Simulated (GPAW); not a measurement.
# How the plane-wave cutoff moves the magnetism of free-standing square Fe monolayer, spacing 2.52 A, part 2 of 2

Aim: see how far moments and order energies of free-standing square Fe monolayer, spacing 2.52 A move with the plane-wave cutoff, and what each rung costs.

GPAW 26.7.0; LDA; plane waves with GPAW's PAW setups, scalar-relativistic.

So far, largest spin moment in the augmentation sphere (μB): step 2 (rung 1 (250 eV), start ferro +) 2.87; step 4 (rung 2 (325 eV), start ferro +) 2.87; step 5 (rung 2 (325 eV), start antiferro q=(0,1/2,0) +-) 2.66; step 6 (rung 3 (400 eV), start ferro +) 2.88; step 7 (rung 3 (400 eV), start antiferro q=(0,1/2,0) +-) 2.67.

### 8. Rung 4 (500 eV), start ferro +

The input, order1.py:

```python
import json
import numpy as np
from ase import Atoms
from ase.parallel import paropen, parprint
from gpaw import GPAW

atoms = Atoms(['Fe'],
    cell=[[2.52, 0.0, 0.0],
         [0.0, 2.52, 0.0],
         [0.0, 0.0, 14.0]],
    scaled_positions=[[0.0, 0.0, 0.5]],
    pbc=True,
    magmoms=[2.8])
atoms.calc = GPAW(mode={'name': 'pw', 'ecut': 500},
    xc='LDA',
    kpts={'size': (10, 10, 1), 'gamma': True},
    occupations={'name': 'fermi-dirac', 'width': 0.05},
    convergence={'density': 1e-05, 'energy': 1e-05},
    maxiter=200,
    symmetry={'tolerance': 1e-4},
    txt='order1.txt')
e = atoms.get_potential_energy(force_consistent=True)
res = {'free_energy': e, 'energy_sigma0': atoms.get_potential_energy(), 'fermi_energy': atoms.calc.get_fermi_level()}
res['moments'] = atoms.get_magnetic_moments().tolist()
res['total'] = atoms.get_magnetic_moment()
parprint('site moments (muB):', np.round(res['moments'], 3))
parprint(f"total moment: {res['total']:.3f} muB")
parprint(f'free energy: {e:.6f} eV')
atoms.calc.write('order1.gpw')
with paropen('results.json', 'w') as f:
    json.dump(res, f)
```

On the command line:

```sh
OMP_NUM_THREADS=1 python3 order1.py > order1.log
```

Output:

```text
site moments (muB): [2.877]
total moment: 3.077 muB
free energy: -7.432072 eV

--- order1.txt ---
Input parameters:
  mode=PW(ecut=500),
  convergence={'density': 1e-05, 'energy': 1e-05},
  kpts=MonkhorstPack(size=(10, 10, 1), gamma=True),
  maxiter=200,
  occupations=Occupations(name='fermi-dirac', width=0.05),
  symmetry=Symmetry(tolerance=0.0001),
  xc=XC(name='LDA')

Diagonalizing LCAO Hamiltonian
[...]
|          3 |        -4.021 |     1.000 |        -2.031 |     0.000 |
|          4 |        -4.021 |     1.000 |        -1.235 |     0.000 |
|          5 |        -3.470 |     1.000 |        -1.235 |     0.000 |
|          6 |        -2.405 |     0.009 |        -0.470 |     0.000 |
|          7 |         1.486 |     0.000 |         1.610 |     0.000 |
|          8 |         2.596 |     0.000 |         2.650 |     0.000 |

No gap
No difference between direct/indirect transitions


[key lines of the parts left out:]
Free energy:      -7.432072
Converged in 18 steps
dipole moment: (-6.138216, -6.138216, -0.000070)  # |e|*Ang
Fermi level: -2.638
```

Elapsed: 15 s, on 1 MPI rank of Intel Xeon Platinum 8488C (Sapphire Rapids), shared host; peak memory 0.17 GiB.

Numbers from this step:

| Property | Result |
| --- | --- |
| magnetization | 3.077 μB |
| final state | ferromagnetic |
| largest moment | 2.877 μB |

The largest moment is that of rung 3, at 1.3 times its CPU time.

### 9. Rung 4 (500 eV), start antiferro q=(0,1/2,0) +-

The input, order2.py:

```python
import json
import numpy as np
from ase import Atoms
from ase.parallel import paropen, parprint
from gpaw import GPAW

atoms = Atoms(['Fe', 'Fe'],
    cell=[[2.52, 0.0, 0.0],
         [0.0, 5.04, 0.0],
         [0.0, 0.0, 14.0]],
    scaled_positions=[[0.0, 0.0, 0.5],
         [0.0, 0.5, 0.5]],
    pbc=True,
    magmoms=[2.8, -2.8])
atoms.calc = GPAW(mode={'name': 'pw', 'ecut': 500},
    xc='LDA',
    kpts={'size': (10, 5, 1), 'gamma': True},
    occupations={'name': 'fermi-dirac', 'width': 0.05},
    convergence={'density': 1e-05, 'energy': 1e-05},
    maxiter=200,
    symmetry={'tolerance': 1e-4},
    txt='order2.txt')
e = atoms.get_potential_energy(force_consistent=True)
res = {'free_energy': e, 'energy_sigma0': atoms.get_potential_energy(), 'fermi_energy': atoms.calc.get_fermi_level()}
res['moments'] = atoms.get_magnetic_moments().tolist()
res['total'] = atoms.get_magnetic_moment()
parprint('site moments (muB):', np.round(res['moments'], 3))
parprint(f"total moment: {res['total']:.3f} muB")
parprint(f'free energy: {e:.6f} eV')
atoms.calc.write('order2.gpw')
with paropen('results.json', 'w') as f:
    json.dump(res, f)
```

On the command line:

```sh
OMP_NUM_THREADS=1 python3 order2.py > order2.log
```

Output:

```text
site moments (muB): [ 2.673 -2.673]
total moment: 0.000 muB
free energy: -14.497845 eV

--- order2.txt ---
Input parameters:
  mode=PW(ecut=500),
  convergence={'density': 1e-05, 'energy': 1e-05},
  kpts=MonkhorstPack(size=(10, 5, 1), gamma=True),
  maxiter=200,
  occupations=Occupations(name='fermi-dirac', width=0.05),
  symmetry=Symmetry(tolerance=0.0001),
  xc=XC(name='LDA')

Diagonalizing LCAO Hamiltonian
[...]
|          3 |        -5.265 |     1.000 |        -5.265 |     1.000 |
|          4 |        -4.197 |     1.000 |        -4.197 |     1.000 |
[...]
|         10 |        -1.763 |     0.000 |        -1.763 |     0.000 |
|         11 |        -1.412 |     0.000 |        -1.412 |     0.000 |
|         12 |        -1.311 |     0.000 |        -1.311 |     0.000 |
|         13 |         1.561 |     0.000 |         1.666 |     0.000 |

No gap
No difference between direct/indirect transitions


[key lines of the parts left out:]
Free energy:     -14.497845
Converged in 23 steps
dipole moment: (-12.301974, -12.301998, -0.000140)  # |e|*Ang
Fermi level: -2.573
```

The job ended after 53 s (1 MPI rank; peak memory 0.24 GiB).

This step gave:

- magnetization: 0 μB
- final state: antiferromagnetic
- largest moment: 2.673 μB

This start lies +183.1 meV a seeded atom from the first, a change of +0.8 meV since rung 3; its largest moment is 2.67 μB.

### 10. Rung 5 (650 eV), start ferro +

order1.py is the script of step 8 with these lines changed:

```diff
@@ -13,3 +13,3 @@
     magmoms=[2.8])
-atoms.calc = GPAW(mode={'name': 'pw', 'ecut': 500},
+atoms.calc = GPAW(mode={'name': 'pw', 'ecut': 650},
     xc='LDA',
```

On the command line:

```sh
OMP_NUM_THREADS=1 python3 order1.py > order1.log
```

Output:

```text
site moments (muB): [2.878]
total moment: 3.077 muB
free energy: -7.443526 eV

--- order1.txt ---
Input parameters:
  mode=PW(ecut=650),
  convergence={'density': 1e-05, 'energy': 1e-05},
  kpts=MonkhorstPack(size=(10, 10, 1), gamma=True),
  maxiter=200,
  occupations=Occupations(name='fermi-dirac', width=0.05),
  symmetry=Symmetry(tolerance=0.0001),
  xc=XC(name='LDA')

Diagonalizing LCAO Hamiltonian
[...]
|          3 |        -4.023 |     1.000 |        -2.032 |     0.000 |
|          4 |        -4.023 |     1.000 |        -1.236 |     0.000 |
|          5 |        -3.472 |     1.000 |        -1.236 |     0.000 |
|          6 |        -2.406 |     0.009 |        -0.471 |     0.000 |
|          7 |         1.489 |     0.000 |         1.615 |     0.000 |
|          8 |         2.593 |     0.000 |         2.647 |     0.000 |

No gap
No difference between direct/indirect transitions


[key lines of the parts left out:]
Free energy:      -7.443526
Converged in 19 steps
dipole moment: (-6.139093, -6.139093, -0.000070)  # |e|*Ang
Fermi level: -2.639
```

Elapsed: 19 s, on 1 MPI rank; peak memory 0.2 GiB.

Numbers from this step:

```yaml
magnetization: 3.077 μB
final_state: ferromagnetic
largest_moment: 2.878 μB
```

The largest moment is that of rung 4, at 1.3 times its CPU time.

### 11. Rung 5 (650 eV), start antiferro q=(0,1/2,0) +-

order2.py is the script of step 9 with these lines changed:

```diff
@@ -14,3 +14,3 @@
     magmoms=[2.8, -2.8])
-atoms.calc = GPAW(mode={'name': 'pw', 'ecut': 500},
+atoms.calc = GPAW(mode={'name': 'pw', 'ecut': 650},
     xc='LDA',
```

On the command line:

```sh
OMP_NUM_THREADS=1 python3 order2.py > order2.log
```

Output:

```text
site moments (muB): [ 2.674 -2.674]
total moment: 0.000 muB
free energy: -14.520506 eV

--- order2.txt ---
Input parameters:
  mode=PW(ecut=650),
  convergence={'density': 1e-05, 'energy': 1e-05},
  kpts=MonkhorstPack(size=(10, 5, 1), gamma=True),
  maxiter=200,
  occupations=Occupations(name='fermi-dirac', width=0.05),
  symmetry=Symmetry(tolerance=0.0001),
  xc=XC(name='LDA')

Diagonalizing LCAO Hamiltonian
[...]
|          3 |        -5.266 |     1.000 |        -5.266 |     1.000 |
|          4 |        -4.196 |     1.000 |        -4.196 |     1.000 |
[...]
|         10 |        -1.765 |     0.000 |        -1.765 |     0.000 |
|         11 |        -1.413 |     0.000 |        -1.413 |     0.000 |
|         12 |        -1.312 |     0.000 |        -1.312 |     0.000 |
|         13 |         1.666 |     0.000 |         1.667 |     0.000 |

No gap
No difference between direct/indirect transitions


[key lines of the parts left out:]
Free energy:     -14.520506
Converged in 22 steps
dipole moment: (-12.303798, -12.303825, -0.000140)  # |e|*Ang
Fermi level: -2.574
```

It took 61 s on 1 MPI rank; peak memory 0.29 GiB.

Numbers from this step:

| Property | Result |
| --- | --- |
| magnetization | 0 μB |
| final state | antiferromagnetic |
| largest moment | 2.674 μB |

This start lies +183.3 meV a seeded atom from the first, a change of +0.1 meV since rung 4; its largest moment is 2.67 μB.

### 12. Rung 6 (800 eV), start ferro +

order1.py is the script of step 10 with these lines changed:

```diff
@@ -13,3 +13,3 @@
     magmoms=[2.8])
-atoms.calc = GPAW(mode={'name': 'pw', 'ecut': 650},
+atoms.calc = GPAW(mode={'name': 'pw', 'ecut': 800},
     xc='LDA',
```

On the command line:

```sh
OMP_NUM_THREADS=1 python3 order1.py > order1.log
```

Output:

```text
site moments (muB): [2.88]
total moment: 3.077 muB
free energy: -7.466174 eV

--- order1.txt ---
Input parameters:
  mode=PW(ecut=800),
  convergence={'density': 1e-05, 'energy': 1e-05},
  kpts=MonkhorstPack(size=(10, 10, 1), gamma=True),
  maxiter=200,
  occupations=Occupations(name='fermi-dirac', width=0.05),
  symmetry=Symmetry(tolerance=0.0001),
  xc=XC(name='LDA')

Diagonalizing LCAO Hamiltonian
[...]
|          3 |        -4.024 |     1.000 |        -2.032 |     0.000 |
|          4 |        -4.024 |     1.000 |        -1.237 |     0.000 |
|          5 |        -3.473 |     1.000 |        -1.237 |     0.000 |
|          6 |        -2.405 |     0.009 |        -0.473 |     0.000 |
|          7 |         1.492 |     0.000 |         1.618 |     0.000 |
|          8 |         2.589 |     0.000 |         2.642 |     0.000 |

No gap
No difference between direct/indirect transitions


[key lines of the parts left out:]
Free energy:      -7.466174
Converged in 20 steps
dipole moment: (-6.140390, -6.140390, -0.000070)  # |e|*Ang
Fermi level: -2.638
```

Wall time 35 s (1 MPI rank); peak memory 0.23 GiB.

This step gave:

- magnetization: 3.077 μB
- final state: ferromagnetic
- largest moment: 2.880 μB

The largest moment is that of rung 5, at 1.8 times its CPU time.

### 13. Rung 6 (800 eV), start antiferro q=(0,1/2,0) +-

order2.py is the script of step 11 with these lines changed:

```diff
@@ -14,3 +14,3 @@
     magmoms=[2.8, -2.8])
-atoms.calc = GPAW(mode={'name': 'pw', 'ecut': 650},
+atoms.calc = GPAW(mode={'name': 'pw', 'ecut': 800},
     xc='LDA',
```

On the command line:

```sh
OMP_NUM_THREADS=1 python3 order2.py > order2.log
```

Output:

```text
site moments (muB): [ 2.675 -2.675]
total moment: -0.000 muB
free energy: -14.565586 eV

--- order2.txt ---
Input parameters:
  mode=PW(ecut=800),
  convergence={'density': 1e-05, 'energy': 1e-05},
  kpts=MonkhorstPack(size=(10, 5, 1), gamma=True),
  maxiter=200,
  occupations=Occupations(name='fermi-dirac', width=0.05),
  symmetry=Symmetry(tolerance=0.0001),
  xc=XC(name='LDA')

Diagonalizing LCAO Hamiltonian
[...]
|          3 |        -5.265 |     1.000 |        -5.265 |     1.000 |
|          4 |        -4.194 |     1.000 |        -4.194 |     1.000 |
[...]
|         10 |        -1.764 |     0.000 |        -1.764 |     0.000 |
|         11 |        -1.414 |     0.000 |        -1.414 |     0.000 |
|         12 |        -1.312 |     0.000 |        -1.312 |     0.000 |
|         13 |         1.668 |     0.000 |         1.661 |     0.000 |

No gap
No difference between direct/indirect transitions


[key lines of the parts left out:]
Free energy:     -14.565586
Converged in 24 steps
dipole moment: (-12.306371, -12.306398, -0.000140)  # |e|*Ang
Fermi level: -2.574
```

Run time: 1.8 min. Hardware: 1 MPI rank; peak memory 0.37 GiB.

Read from the output:

```yaml
magnetization: 0 μB
final_state: antiferromagnetic
largest_moment: 2.675 μB
```

This start lies +183.4 meV a seeded atom from the first, a change of +0.1 meV since rung 5; its largest moment is 2.68 μB.

### 14. Side by side

Ladder, by row:

```
rung  cutoff (eV)  state from the first start  state from the second start  second less first (meV a seeded atom)  moment, first (μB)  moment, second (μB)  CPU time (s)
   1          250               ferromagnetic            antiferromagnetic                                    181               2.868                2.663         22.35
   2          325               ferromagnetic            antiferromagnetic                                  181.1                2.87                2.664         38.91
   3          400               ferromagnetic            antiferromagnetic                                  182.3               2.876                2.671         42.53
   4          500               ferromagnetic            antiferromagnetic                                  183.1               2.877                2.673         68.13
   5          650               ferromagnetic            antiferromagnetic                                  183.3               2.878                2.674         80.01
   6          800               ferromagnetic            antiferromagnetic                                  183.4                2.88                2.675         141.2
```

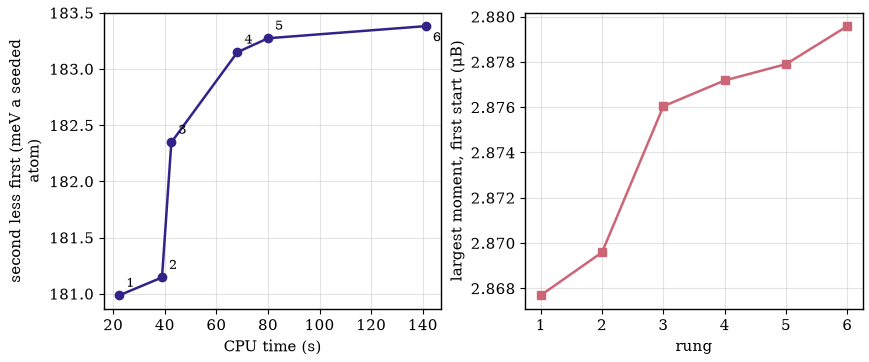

Result against cost, rungs numbered as in the table, and the moment by rung.

### 15. Outcome

```
range of the moment in the table, first start             : 2.87 to 2.88 μB
range of CPU time                                         : 22 s to 2.4 min
range of the energy difference                            : 181 to 183 meV a seeded atom
first rung from which all stay within 9.2 meV of the last : 1
```

From rung 1 on the result stays within 2.4 meV of the last rung, inside the margin of 9.2 meV set for it, at 16 % of the last rung's cost. The first start ends lower on every rung of the table; whether functional and cell give the true order is another question.

[Logs and program files are shortened in this print: banners, set-up blocks, solver, clock and traceback lines can be left out without a mark of their own.]

[Logs are printed without paths, hosts, clocks, repeated set-up lines and the standing remarks that a program may print on its own settings, such as how far it seeks lower states.]

[Hosts, paths, dates, database ids (printed as entryN), source tags and the programs' standing remarks are cut or masked in the printed files.]

[Where a cell is said to come from a database of computed structures, the database is the Materials Project.]
